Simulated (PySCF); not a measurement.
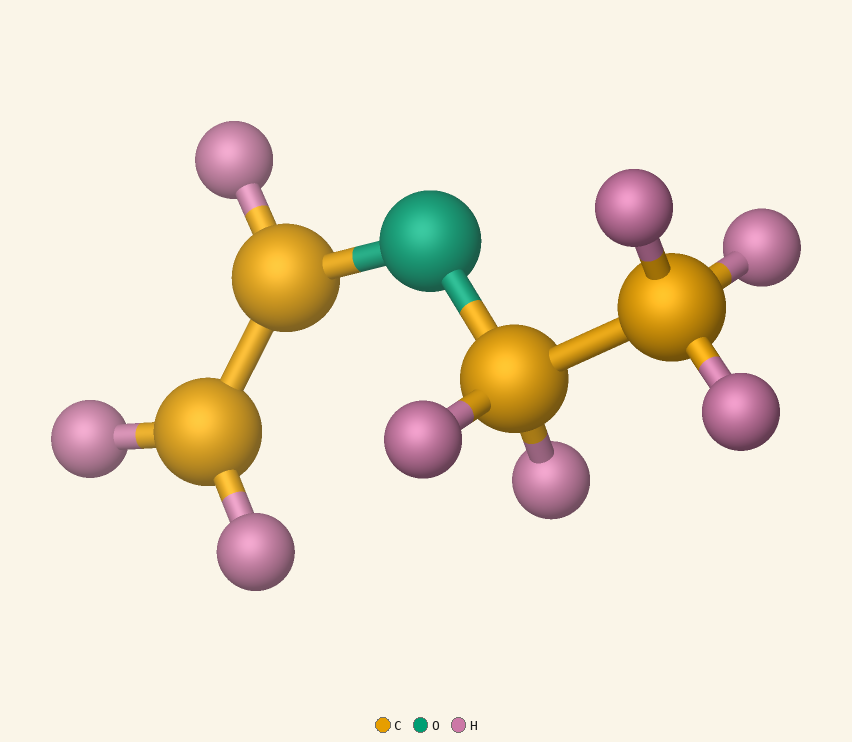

Ball-and-stick drawing of a structure. Every bond is drawn as one stick, whatever its order.

What does the picture show?

The molecule is C₄H₈O. As SMILES it reads `C=COCC`. It has no ring. Among its groups: ether, alkene. The point group is Cs. Coordination: 2 C trigonal planar; 1 O bent; 2 C tetrahedral.

More results for the same structure follow; atom numbers are the same in all pictures, views and colours differ. The geometry was computed by an optimisation with PBE0-D3(BJ)/def2-SVP. No frequency run is at hand to confirm it as a minimum.

### NMR shielding

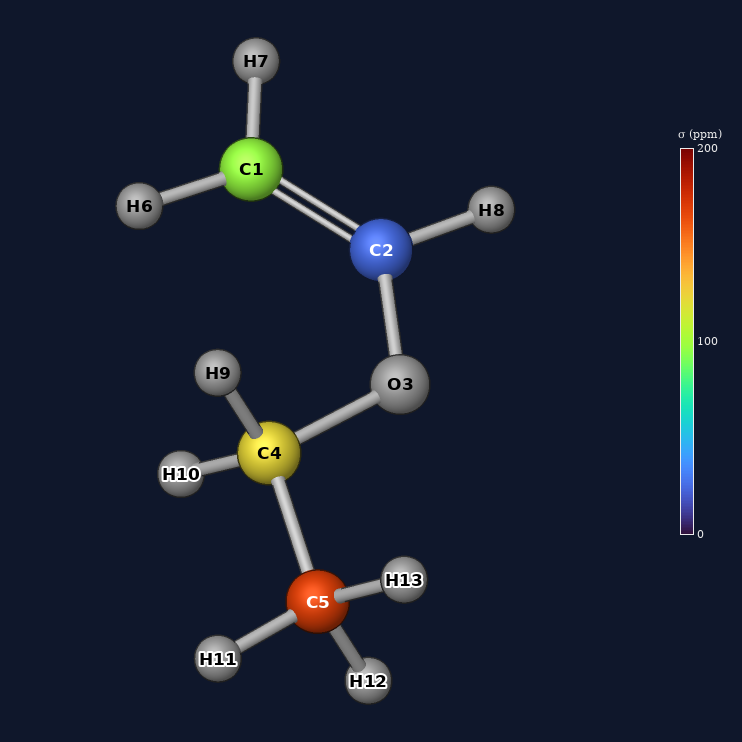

Atoms are coloured by their isotropic NMR shieldings (C only, the others grey). No frequency run is at hand to confirm it as a minimum. Method: GIAO PBE0/pcSseg-1 NMR shielding, non-relativistic, gas phase (PySCF 2.14.0).

Question: Which C atom is the most shielded (lowest chemical shift)?

Answer: C5 (168.2 ppm).

Question: Which C atom is the least shielded (highest chemical shift)?

Answer: C2 (25.2 ppm).

Question: How wide is the range of C shifts?

Answer: 143.0 ppm.

Give the isotropic NMR shieldings of the C atoms atom by atom.

```json
{"atom": "C1", "σ (ppm)": "97.5"}
{"atom": "C2", "σ (ppm)": "25.2"}
{"atom": "C4", "σ (ppm)": "122.3"}
{"atom": "C5", "σ (ppm)": "168.2"}
```

### Electronic properties

No frequency run is at hand to confirm it as a minimum. Level of theory: PBE0/pcSseg-1, gas phase (PySCF 2.14.0).

Question: What is the HOMO energy (Kohn–Sham orbital)?

Answer: −6.64 eV.

Question: Give the LUMO energy (Kohn–Sham orbital) at this level.

Answer: 1.02 eV.

Question: Give the dipole moment at this level.

Answer: 1.01 D.

### Charges

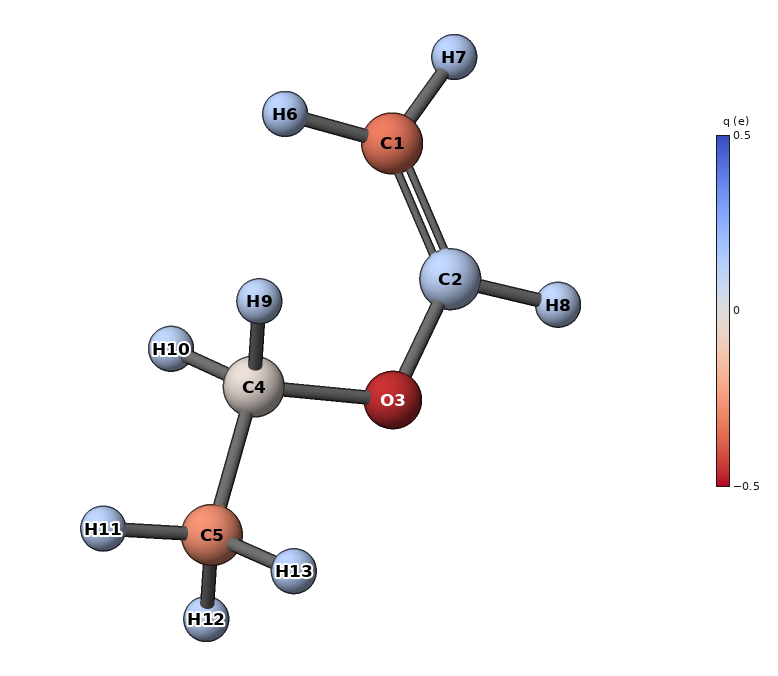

Atoms are coloured by their Mulliken charges. No frequency run is at hand to confirm it as a minimum. Level of theory: PBE0/pcSseg-1, gas phase (PySCF 2.14.0).

List the Mulliken charges.

| atom | value (e) |
| --- | --- |
| C1 | −0.32 |
| C2 | 0.11 |
| O3 | −0.45 |
| C4 | −0.03 |
| C5 | −0.27 |
| H6 | 0.13 |
| H7 | 0.13 |
| H8 | 0.11 |
| H9 | 0.12 |
| H10 | 0.12 |
| H11 | 0.12 |
| H12 | 0.13 |
| H13 | 0.13 |

Mulliken values depend strongly on the basis set and can even reverse the polarity of a bond.

Wall-clock times with 13 atoms in the input: PBE0/pcSseg-1 NMR shielding, 7.2 s; PBE0-D3(BJ)/def2-SVP geometry optimisation, 23 s. They ran on one thread (processor not recorded). This isn't a like-for-like benchmark.
